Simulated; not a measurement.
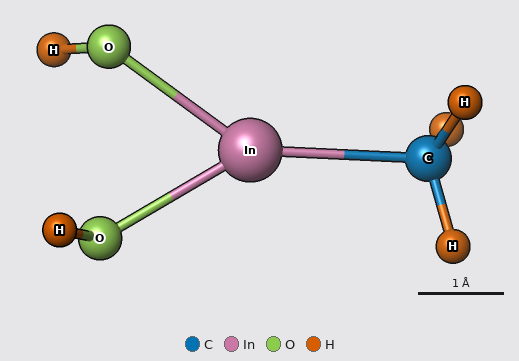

*The structure (ball-and-stick view, seen at a tilt). Sticks mark near contacts.*

# CH$_{5}$InO$_{2}$ (charge +1): single-point calculation

The run: single-point calculation of CH$_{5}$InO$_{2}$, charge +1, multiplicity 2. Method and program: HF/def2-SVP, UHF, core potentials def2-SVP.

The geometry was optimised with B3LYP/def2-SVP.

### Input
```yaml
crystal:
  periodic: [false, false, false]
  atoms:
    - {symbol: C, position_ang: [-0.039948, 1.090591, -1.655894]}
    - {symbol: In, position_ang: [0.013317, -0.085734, 0.124791]}
    - {symbol: O, position_ang: [0.579700, -1.882850, 1.022185]}
    - {symbol: O, position_ang: [-0.498206, -0.208346, 2.146075]}
    - {symbol: H, position_ang: [-1.095212, 1.171945, -1.948433]}
    - {symbol: H, position_ang: [0.386061, 2.070205, -1.401605]}
    - {symbol: H, position_ang: [0.557269, 0.563592, -2.410440]}
    - {symbol: H, position_ang: [1.273702, -1.860560, 1.709703]}
    - {symbol: H, position_ang: [-1.176582, -0.858944, 2.413617]}
basis:
  gaussian:
    orbitals: def2-SVP
total_charge: 1
magnetization:
  spin_polarized: true
  initial_magnetization: 1
hamiltonian:
  xc: hf
```

Launched with:
```bash
dft run run.yaml --threads 1 --pin off --max-ram 3480MiB --events-out events.jsonl --progress --plain --runs-dir runs
```

### Log
```
Functional definition: HF
  name "HF"
  exchange = exact_x
  correlation = 0
1005 factors; integrals over basis functions are off by at most 1.3e-3 eV
mean field evaluation 1: about -10302.9697 eV, gradient 5.5e1 eV
mean field evaluation 2: about -10302.9845 eV, gradient 5.5e1 eV
mean field evaluation 4: about -10318.9001 eV, gradient 1.2e1 eV
mean field evaluation 8: about -10320.0989 eV, gradient 4.5e-1 eV
mean field evaluation 16: about -10320.1105 eV, gradient 3.8e-2 eV
mean field evaluation 32: about -10319.8453 eV, gradient 3.4e0 eV
mean field evaluation 64: about -10320.1347 eV, gradient 2.5e-1 eV
mean field evaluation 96: about -10319.2502 eV, gradient 2.6e0 eV
mean field evaluation 128: about -10320.1104 eV, gradient 2.7e-2 eV
mean field evaluation 160: about -10312.4769 eV, gradient 1.4e1 eV
mean field evaluation 192: about -10311.4961 eV, gradient 2.3e1 eV
mean field evaluation 224: about -10310.2044 eV, gradient 1.2e1 eV
mean field evaluation 256: about -10320.0523 eV, gradient 1.0e0 eV
mean field -10320.14462807 eV, -379.2583198362 hartree, gradient 2.4e-5 eV, S^2 0.791512; 3 other end points of the search recorded, 0 dependent functions left out
reference -10320.14462807 eV, -379.2583198362 hartree; 24, 23 occupied and 69, 70 virtual orbitals, 1005 factors
Total energy: -10320.14462807 eV, -379.2583198362 hartree
```

### Summary

```json
{"quantity": "outcome", "value": "converged"}
{"quantity": "total energy", "value": "−379.258320 hartree"}
{"quantity": "basis functions", "value": "93"}
{"quantity": "⟨S²⟩", "value": "0.792"}
{"quantity": "SCF solution under orbital rotations", "value": "stable"}
{"quantity": "hardware", "value": "1 thread of Arm Neoverse V2, 112 GiB of memory available, shared host"}
{"quantity": "wall time", "value": "14 s"}
{"quantity": "peak memory", "value": "0.21 GiB"}
```
